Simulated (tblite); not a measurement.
**Geometry relaxation, with input and output: Si₄H₁₀**

System: Si₄H₁₀.
Method: GFN2-xTB geometry optimisation, gas phase (tblite 0.8.0).

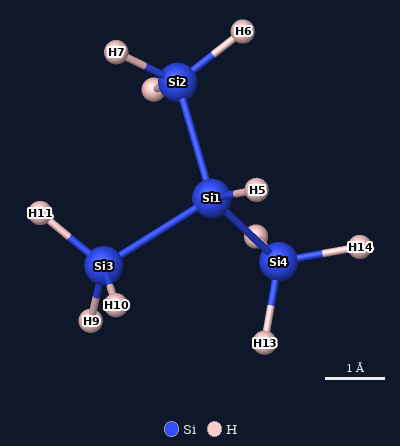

Fig. 1: The structure as given in the input (ball-and-stick view, seen at a tilt; atoms are numbered from 1 in the order of the input).

## Input
```
{"job": {"kind": "relax", "xc": "GFN2-xTB", "basis": "xTB"}, "charge": 0, "multiplicity": 1}
Si    -0.592923    -0.720533     0.553508
Si    -0.858956    -0.916741    -1.633729
Si    -0.925669     1.424380     1.142561
Si    -2.014752    -2.014734     1.622110
H      0.740212    -1.070629     0.902441
H     -0.237098    -2.119330    -2.069667
H     -0.274766     0.177271    -2.295268
H     -2.252811    -0.957164    -1.918998
H     -2.192122     1.525369     1.746675
H      0.084146     1.810525     2.088051
H     -0.833094     2.245116    -0.021727
H     -3.186274    -2.189809     0.839469
H     -2.357566    -1.410255     2.864691
H     -1.402112    -3.283176     1.871686
```

The first line tells a small driver script what to run in tblite; the rest is the geometry in Å.

Run on 1 CPU thread, shared host.

Run as:
```bash
OMP_NUM_THREADS=1 python <driver script> task.json out
```

## Output
```
step      E/eV     max force
  0    -325.15284    1.322
  1    -325.29948    0.861
  2    -325.48770    0.669
  3    -325.53593    0.439
  4    -325.56410    0.353
  5    -325.59448    0.351
  6    -325.63346    0.632
  7    -325.67410    0.794
  8    -325.70783    0.619
  9    -325.72659    0.343
 10    -325.73340    0.186
 11    -325.73609    0.146
 12    -325.73882    0.193
 13    -325.74189    0.206
 14    -325.74510    0.225
 15    -325.74814    0.182
 16    -325.75069    0.137
 17    -325.75208    0.079
 18    -325.75258    0.047
 19    -325.75281    0.043
 20    -325.75306    0.043
 21    -325.75354    0.078
 22    -325.75451    0.124
 23    -325.75625    0.161
 24    -325.75852    0.154
 25    -325.76051    0.097
 26    -325.76144    0.051
 27    -325.76189    0.061
 28    -325.76264    0.072
 29    -325.76352    0.079
 30    -325.76415    0.058
 31    -325.76437    0.027
 32    -325.76441    0.008
 33    -325.76442    0.008
```

## Trajectory as extended XYZ (Å, eV, eV/Å), 15 of the 34 frames kept, from step=0 to step=33
```
14
Properties=species:S:1:pos:R:3:forces:R:3 step=0 energy=-325.15284
Si   -0.5929   -0.7205    0.5535    0.6280   0.7210   0.1690
Si   -0.8590   -0.9167   -1.6337   -0.0610  -0.4890  -0.4930
Si   -0.9257    1.4244    1.1426    0.7950   0.0890   0.0330
Si   -2.0148   -2.0147    1.6221   -0.3130  -0.8440   0.6590
H     0.7402   -1.0706    0.9024    0.9840  -0.2850   0.2520
H    -0.2371   -2.1193   -2.0697    0.2880  -0.7010  -0.4930
H    -0.2748    0.1773   -2.2953    0.4800   0.9520  -0.7830
H    -2.2528   -0.9572   -1.9190   -0.8090  -0.0450  -0.3500
H    -2.1921    1.5254    1.7467   -1.1350   0.3230   0.5300
H     0.0841    1.8105    2.0881    0.2800   0.3580   0.3510
H    -0.8331    2.2451   -0.0217   -0.0260   0.6040  -0.4750
H    -3.1863   -2.1898    0.8395   -0.8440  -0.2150  -0.3950
H    -2.3576   -1.4103    2.8647   -0.3410   0.2080   0.7880
H    -1.4021   -3.2832    1.8717    0.0730  -0.6750   0.2060
14
Properties=species:S:1:pos:R:3:forces:R:3 step=2 energy=-325.48770
Si   -0.5628   -0.6991    0.5644    0.1640  -0.4240   0.0230
Si   -0.8595   -0.9327   -1.6657    0.0880   0.1320  -0.3370
Si   -0.9029    1.4418    1.1502   -0.3340   0.5500   0.1830
Si   -2.0314   -2.0493    1.6506   -0.1310   0.0220   0.0550
H     0.7932   -1.0862    0.9158    0.3680  -0.1090   0.0870
H    -0.2218   -2.1578   -2.0984    0.0180  -0.1860  -0.3370
H    -0.2545    0.2183   -2.3336   -0.0570  -0.0730  -0.2370
H    -2.2927   -0.9598   -1.9385   -0.0180  -0.0370  -0.2050
H    -2.2366    1.5427    1.7673    0.1660   0.2020  -0.0660
H     0.1017    1.8331    2.1100    0.1460   0.3560   0.2370
H    -0.8349    2.2773   -0.0436   -0.0430   0.2380   0.0780
H    -3.2270   -2.2017    0.8227   -0.0760  -0.1280   0.1370
H    -2.3768   -1.4016    2.9062   -0.1970  -0.1400   0.2060
H    -1.3979   -3.3247    1.8845   -0.0940  -0.4040   0.1750
14
Properties=species:S:1:pos:R:3:forces:R:3 step=5 energy=-325.59448
Si   -0.5327   -0.7159    0.5711   -0.0430   0.0260  -0.0280
Si   -0.8502   -0.9346   -1.7079    0.0810  -0.0470   0.1220
Si   -0.9085    1.4868    1.1686    0.1760  -0.1940  -0.0040
Si   -2.0467   -2.0707    1.6731    0.1690   0.0070  -0.0150
H     0.8520   -1.1035    0.9301   -0.0980   0.0220  -0.0290
H    -0.2175   -2.1872   -2.1488   -0.1560   0.2020  -0.2130
H    -0.2512    0.2294   -2.3803   -0.1230  -0.2310  -0.1450
H    -2.3059   -0.9651   -1.9706    0.3270  -0.0210  -0.1270
H    -2.2457    1.5759    1.7736    0.1550   0.1970  -0.0400
H     0.1173    1.8826    2.1395   -0.1820   0.2370  -0.0590
H    -0.8410    2.3191   -0.0420   -0.0450   0.1070   0.2590
H    -3.2523   -2.2219    0.8331    0.1440  -0.0870   0.2720
H    -2.4070   -1.4174    2.9434   -0.0920  -0.2800  -0.0950
H    -1.4145   -3.3773    1.9090   -0.3120   0.0610   0.1020
14
Properties=species:S:1:pos:R:3:forces:R:3 step=7 energy=-325.67410
Si   -0.5130   -0.7396    0.5715   -0.0420   0.4130  -0.0030
Si   -0.8310   -0.9369   -1.7314    0.0330  -0.2370   0.3610
Si   -0.9033    1.5119    1.1860    0.5830  -0.5170  -0.1520
Si   -2.0408   -2.0827    1.6880    0.2420  -0.1110   0.0620
H     0.8898   -1.1154    0.9385   -0.3010   0.0630  -0.0820
H    -0.2340   -2.1866   -2.2189   -0.0680   0.1410  -0.1450
H    -0.2667    0.2045   -2.4361    0.0520   0.0300  -0.1920
H    -2.2734   -0.9724   -2.0139    0.1230  -0.0130  -0.0670
H    -2.2257    1.6286    1.7701   -0.1860   0.1330   0.1340
H     0.1101    1.9563    2.1595   -0.2270   0.1050  -0.1360
H    -0.8517    2.3670   -0.0054    0.0040   0.0730   0.1430
H    -3.2521   -2.2501    0.8791    0.0120  -0.0500   0.0740
H    -2.4443   -1.4678    2.9617   -0.0070  -0.1660  -0.0630
H    -1.4676   -3.4166    1.9432   -0.2180   0.1370   0.0630
14
Properties=species:S:1:pos:R:3:forces:R:3 step=9 energy=-325.72659
Si   -0.5061   -0.7396    0.5711   -0.0540   0.3350   0.0480
Si   -0.8141   -0.9462   -1.7257    0.0360  -0.0480   0.1080
Si   -0.8773    1.5026    1.1904    0.1280  -0.2100  -0.0690
Si   -2.0218   -2.0904    1.6972    0.0350  -0.0590   0.0430
H     0.8921   -1.1183    0.9379   -0.2210   0.0450  -0.0640
H    -0.2506   -2.1748   -2.2747    0.0680  -0.0460  -0.0880
H    -0.2782    0.1805   -2.4811    0.1020   0.0480  -0.0750
H    -2.2390   -0.9783   -2.0460   -0.1010  -0.0170   0.0060
H    -2.2106    1.6710    1.7703   -0.0100  -0.0130   0.0670
H     0.0915    2.0131    2.1648   -0.0530   0.0280  -0.0380
H    -0.8583    2.4011    0.0323    0.0690   0.0110   0.0190
H    -3.2455   -2.2716    0.9183   -0.0440  -0.0110  -0.0800
H    -2.4686   -1.5147    2.9666    0.0470  -0.0190   0.0610
H    -1.5174   -3.4344    1.9706   -0.0020  -0.0440   0.0620
14
Properties=species:S:1:pos:R:3:forces:R:3 step=12 energy=-325.73882
Si   -0.5161   -0.7164    0.5740   -0.1140  -0.0680  -0.0300
Si   -0.8122   -0.9483   -1.7181   -0.0100   0.0110  -0.1030
Si   -0.8709    1.4897    1.1857   -0.0700   0.1730   0.0490
Si   -2.0188   -2.0920    1.6976   -0.0410  -0.0210   0.0080
H     0.8689   -1.1129    0.9313   -0.0670   0.0250  -0.0180
H    -0.2455   -2.1751   -2.2797    0.0310   0.0180  -0.0250
H    -0.2707    0.1798   -2.4835    0.0390  -0.0540   0.0020
H    -2.2431   -0.9796   -2.0429    0.0180  -0.0140   0.0270
H    -2.2057    1.6671    1.7741    0.0650  -0.0350   0.0160
H     0.0858    2.0137    2.1597    0.0110   0.0280   0.0080
H    -0.8512    2.3988    0.0358    0.0610   0.0020   0.0020
H    -3.2449   -2.2714    0.9126    0.0290  -0.0040  -0.0210
H    -2.4624   -1.5170    2.9696    0.0380  -0.0270   0.0430
H    -1.5171   -3.4361    1.9755    0.0090  -0.0320   0.0420
14
Properties=species:S:1:pos:R:3:forces:R:3 step=14 energy=-325.74510
Si   -0.5305   -0.7053    0.5743   -0.1210  -0.1630  -0.0990
Si   -0.8096   -0.9499   -1.7280   -0.0130  -0.0350  -0.0360
Si   -0.8714    1.5010    1.1891    0.0510   0.0850   0.0270
Si   -2.0220   -2.0994    1.7027    0.0020  -0.0430   0.0340
H     0.8524   -1.1087    0.9263   -0.0380   0.0270  -0.0050
H    -0.2387   -2.1772   -2.2964   -0.0090   0.0800   0.0250
H    -0.2608    0.1743   -2.4944    0.0190  -0.0490   0.0050
H    -2.2446   -0.9833   -2.0442    0.0620  -0.0090   0.0100
H    -2.1965    1.6677    1.7801   -0.0860   0.0070   0.0650
H     0.0837    2.0272    2.1611    0.0390   0.0260   0.0330
H    -0.8406    2.4052    0.0409    0.0390   0.0510  -0.0540
H    -3.2448   -2.2758    0.9095    0.0410  -0.0080   0.0140
H    -2.4592   -1.5263    2.9820    0.0370  -0.0480  -0.0210
H    -1.5211   -3.4492    1.9887   -0.0240   0.0780   0.0010
14
Properties=species:S:1:pos:R:3:forces:R:3 step=16 energy=-325.75069
Si   -0.5530   -0.7043    0.5681   -0.0440  -0.0580  -0.0640
Si   -0.8063   -0.9535   -1.7394   -0.0030  -0.0190   0.0470
Si   -0.8682    1.5158    1.1941    0.0550  -0.0800  -0.0250
Si   -2.0239   -2.1092    1.7102    0.0130  -0.0090   0.0160
H     0.8321   -1.1025    0.9206   -0.0330   0.0210  -0.0040
H    -0.2334   -2.1733   -2.3154    0.0030   0.0260   0.0300
H    -0.2505    0.1630   -2.5077    0.0190   0.0000  -0.0030
H    -2.2396   -0.9880   -2.0471    0.0040  -0.0060  -0.0280
H    -2.1908    1.6717    1.7901   -0.1170   0.0360   0.0630
H     0.0833    2.0465    2.1653    0.0640   0.0120   0.0490
H    -0.8275    2.4173    0.0453    0.0170   0.0630  -0.0660
H    -3.2411   -2.2823    0.9104    0.0010  -0.0190   0.0180
H    -2.4550   -1.5424    2.9932    0.0200  -0.0240  -0.0160
H    -1.5299   -3.4586    2.0040    0.0000   0.0590  -0.0170
14
Properties=species:S:1:pos:R:3:forces:R:3 step=19 energy=-325.75281
Si   -0.5640   -0.7075    0.5622    0.0020   0.0150   0.0060
Si   -0.8070   -0.9543   -1.7390   -0.0070   0.0080  -0.0080
Si   -0.8669    1.5152    1.1935   -0.0220   0.0030   0.0040
Si   -2.0245   -2.1104    1.7112   -0.0070   0.0120  -0.0100
H     0.8211   -1.0983    0.9180   -0.0110   0.0060  -0.0020
H    -0.2305   -2.1705   -2.3135    0.0120  -0.0130   0.0160
H    -0.2457    0.1602   -2.5070    0.0070  -0.0010   0.0040
H    -2.2395   -0.9894   -2.0475   -0.0070  -0.0050  -0.0420
H    -2.1954    1.6719    1.7962    0.0170   0.0310  -0.0030
H     0.0878    2.0471    2.1679    0.0070  -0.0240  -0.0100
H    -0.8218    2.4210    0.0411    0.0050   0.0020   0.0200
H    -3.2395   -2.2840    0.9097   -0.0190  -0.0250   0.0210
H    -2.4498   -1.5454    2.9942    0.0010  -0.0050   0.0130
H    -1.5282   -3.4551    2.0048    0.0210  -0.0040  -0.0090
14
Properties=species:S:1:pos:R:3:forces:R:3 step=21 energy=-325.75354
Si   -0.5670   -0.7064    0.5606   -0.0220   0.0080   0.0080
Si   -0.8087   -0.9537   -1.7388   -0.0130  -0.0130  -0.0490
Si   -0.8688    1.5135    1.1931   -0.0030   0.0740   0.0250
Si   -2.0257   -2.1092    1.7103   -0.0060  -0.0190   0.0110
H     0.8163   -1.0960    0.9170    0.0160  -0.0020   0.0030
H    -0.2275   -2.1718   -2.3090   -0.0040   0.0130   0.0250
H    -0.2428    0.1604   -2.5054   -0.0030  -0.0110   0.0080
H    -2.2416   -0.9904   -2.0531    0.0270  -0.0030  -0.0340
H    -2.1968    1.6758    1.7984    0.0400   0.0270  -0.0150
H     0.0914    2.0427    2.1678   -0.0280  -0.0410  -0.0400
H    -0.8193    2.4224    0.0407   -0.0010  -0.0210   0.0480
H    -3.2422   -2.2876    0.9115   -0.0130  -0.0210   0.0260
H    -2.4476   -1.5458    2.9960    0.0010  -0.0090  -0.0010
H    -1.5236   -3.4535    2.0028    0.0100   0.0180  -0.0130
14
Properties=species:S:1:pos:R:3:forces:R:3 step=24 energy=-325.75852
Si   -0.6007   -0.6955    0.5479   -0.0950   0.0230   0.0030
Si   -0.8189   -0.9542   -1.7533   -0.0020  -0.0610  -0.0700
Si   -0.8791    1.5212    1.1986    0.0770   0.1310   0.0280
Si   -2.0347   -2.1101    1.7114   -0.0120  -0.1020   0.0690
H     0.7805   -1.0788    0.9085    0.0600  -0.0210   0.0070
H    -0.2071   -2.1774   -2.2881   -0.0460   0.0530   0.0340
H    -0.2200    0.1518   -2.5069   -0.0310  -0.0090   0.0020
H    -2.2436   -1.0019   -2.1160    0.1020   0.0080  -0.0030
H    -2.1946    1.7260    1.8160    0.0350   0.0070  -0.0200
H     0.1114    2.0189    2.1634   -0.0680  -0.0600  -0.0410
H    -0.7982    2.4427    0.0573   -0.0290  -0.0340   0.0380
H    -3.2652   -2.3290    0.9424    0.0120   0.0150   0.0350
H    -2.4355   -1.5675    3.0153   -0.0040  -0.0020  -0.0520
H    -1.4980   -3.4460    1.9953    0.0000   0.0510  -0.0290
14
Properties=species:S:1:pos:R:3:forces:R:3 step=26 energy=-325.76144
Si   -0.6242   -0.6884    0.5410   -0.0420   0.0200   0.0150
Si   -0.8236   -0.9569   -1.7643    0.0260  -0.0050   0.0220
Si   -0.8814    1.5313    1.2032    0.0300   0.0050  -0.0160
Si   -2.0400   -2.1153    1.7153   -0.0070  -0.0400   0.0230
H     0.7629   -1.0701    0.9038   -0.0120  -0.0050  -0.0150
H    -0.1988   -2.1779   -2.2768   -0.0200  -0.0140   0.0030
H    -0.2099    0.1448   -2.5097   -0.0260   0.0130  -0.0130
H    -2.2372   -1.0085   -2.1551    0.0480   0.0070  -0.0050
H    -2.1895    1.7584    1.8244    0.0070   0.0000  -0.0040
H     0.1192    2.0046    2.1598    0.0070  -0.0230   0.0440
H    -0.7884    2.4547    0.0708   -0.0280   0.0190  -0.0390
H    -3.2775   -2.3535    0.9652    0.0010   0.0240   0.0180
H    -2.4304   -1.5823    3.0238   -0.0160   0.0210  -0.0180
H    -1.4850   -3.4406    1.9905    0.0340  -0.0230  -0.0160
14
Properties=species:S:1:pos:R:3:forces:R:3 step=28 energy=-325.76264
Si   -0.6351   -0.6849    0.5403    0.0170  -0.0110   0.0240
Si   -0.8235   -0.9580   -1.7657    0.0360   0.0340   0.0520
Si   -0.8802    1.5354    1.2033   -0.0190  -0.0250  -0.0230
Si   -2.0423   -2.1197    1.7179    0.0140   0.0200  -0.0190
H     0.7565   -1.0678    0.9011   -0.0630   0.0080  -0.0250
H    -0.1979   -2.1791   -2.2703    0.0040  -0.0450  -0.0130
H    -0.2093    0.1442   -2.5097   -0.0150   0.0120  -0.0150
H    -2.2313   -1.0097   -2.1676   -0.0020   0.0030  -0.0120
H    -2.1871    1.7679    1.8260    0.0130  -0.0010  -0.0050
H     0.1221    1.9953    2.1614    0.0320  -0.0020   0.0590
H    -0.7881    2.4585    0.0716   -0.0170   0.0300  -0.0430
H    -3.2815   -2.3587    0.9737   -0.0180   0.0120   0.0040
H    -2.4296   -1.5838    3.0239   -0.0210   0.0220   0.0170
H    -1.4765   -3.4393    1.9861    0.0400  -0.0580  -0.0020
14
Properties=species:S:1:pos:R:3:forces:R:3 step=31 energy=-325.76437
Si   -0.6560   -0.6785    0.5400    0.0180  -0.0200   0.0010
Si   -0.8206   -0.9578   -1.7656    0.0040   0.0080  -0.0010
Si   -0.8793    1.5427    1.2022   -0.0100   0.0110   0.0010
Si   -2.0454   -2.1269    1.7217    0.0140   0.0170  -0.0100
H     0.7354   -1.0616    0.8932   -0.0220  -0.0010  -0.0050
H    -0.1942   -2.1851   -2.2599    0.0040  -0.0060   0.0020
H    -0.2070    0.1433   -2.5124    0.0030   0.0010  -0.0040
H    -2.2211   -1.0126   -2.1937   -0.0050   0.0010   0.0070
H    -2.1815    1.7873    1.8303    0.0110  -0.0010  -0.0050
H     0.1305    1.9783    2.1688   -0.0060  -0.0020   0.0000
H    -0.7868    2.4694    0.0704    0.0000   0.0030   0.0040
H    -3.2917   -2.3695    0.9901   -0.0040  -0.0020   0.0020
H    -2.4290   -1.5866    3.0281   -0.0060  -0.0040   0.0110
H    -1.4570   -3.4421    1.9787    0.0010  -0.0050  -0.0010
14
Properties=species:S:1:pos:R:3:forces:R:3 step=33 energy=-325.76442
Si   -0.6545   -0.6794    0.5402   -0.0010   0.0010  -0.0050
Si   -0.8202   -0.9575   -1.7655    0.0010  -0.0010  -0.0060
Si   -0.8794    1.5428    1.2021    0.0020   0.0020  -0.0030
Si   -2.0446   -2.1262    1.7213    0.0010   0.0010   0.0030
H     0.7353   -1.0620    0.8932    0.0000  -0.0070   0.0000
H    -0.1944   -2.1851   -2.2611    0.0010   0.0000   0.0040
H    -0.2071    0.1433   -2.5130    0.0030   0.0020  -0.0040
H    -2.2214   -1.0124   -2.1922    0.0000   0.0020   0.0080
H    -2.1812    1.7864    1.8300    0.0000   0.0000  -0.0010
H     0.1298    1.9797    2.1689   -0.0050  -0.0030   0.0000
H    -0.7869    2.4694    0.0705   -0.0010   0.0040   0.0010
H    -3.2913   -2.3690    0.9895    0.0020   0.0010   0.0040
H    -2.4295   -1.5869    3.0285   -0.0020  -0.0050   0.0020
H    -1.4582   -3.4427    1.9793    0.0000   0.0040  -0.0040
```

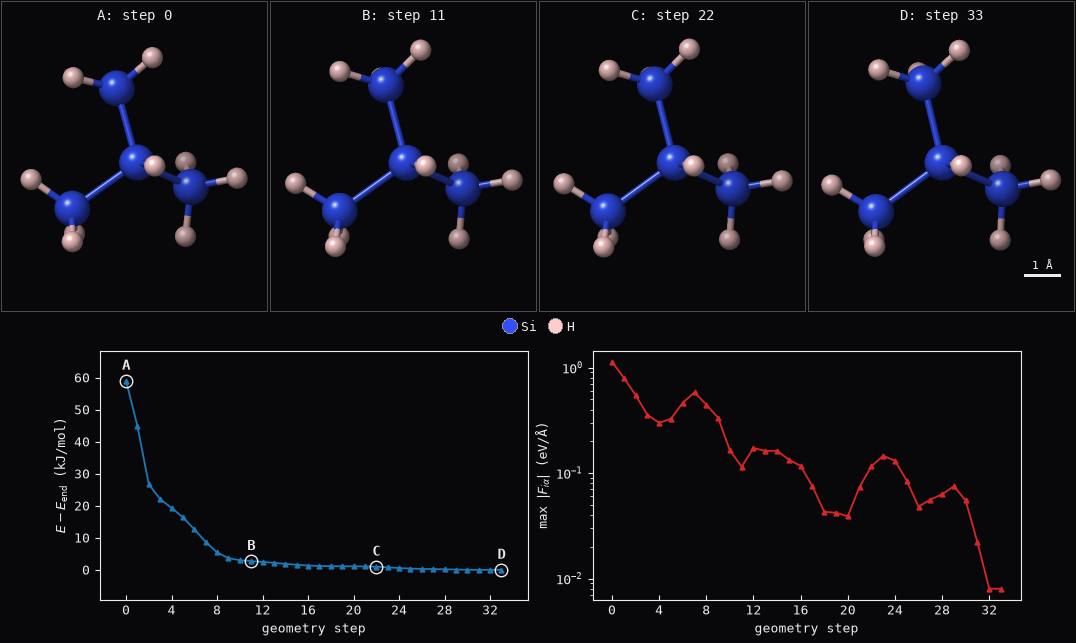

Fig. 2: Frames of the relaxation (ball-and-stick view, seen at a tilt) above the curves, on which the letters mark them (steps are counted from 0).

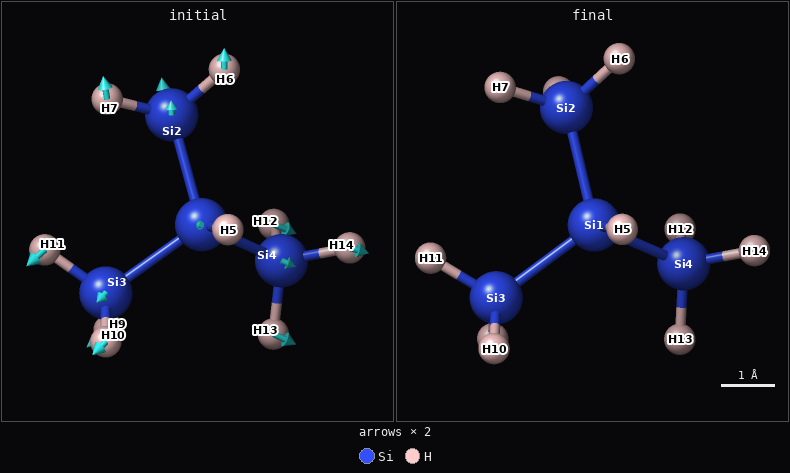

Fig. 3: Before (left) and after (right) the relaxation, at one scale (ball-and-stick view, seen at a tilt). The teal arrows give the displacements, magnified 2 times. Over 33 geometry steps the energy falls by 59.0 kJ/mol. The largest force component goes from 1.1 to 0.008 eV/Å. The atom that moves furthest after the best rigid fit is H8 (0.28 Å). Largest moves by element: H 0.28 Å, Si 0.15 Å. Distances before and after: Si1–Si4 2.200 → 2.328 Å, Si1–Si2 2.212 → 2.328 Å, Si1–Si3 2.249 → 2.330 Å, Si1–H5 1.422 → 1.484 Å. Among the angles that change: H9–Si3–H11 111.6° → 106.4°, Si1–Si3–H10 109.0° → 113.9°, Si2–Si1–Si3 109.0° → 112.9°. (Atoms are counted from 1 in the order of the input.)

## Results in brief

| quantity | value |
| --- | --- |
| outcome | converged |
| total energy | −325.7644 eV |
| wall time | 0.97 s |
| peak memory | 0.18 GiB |

Hardware used: one thread of Arm Neoverse V2. The machine was shared with other jobs.
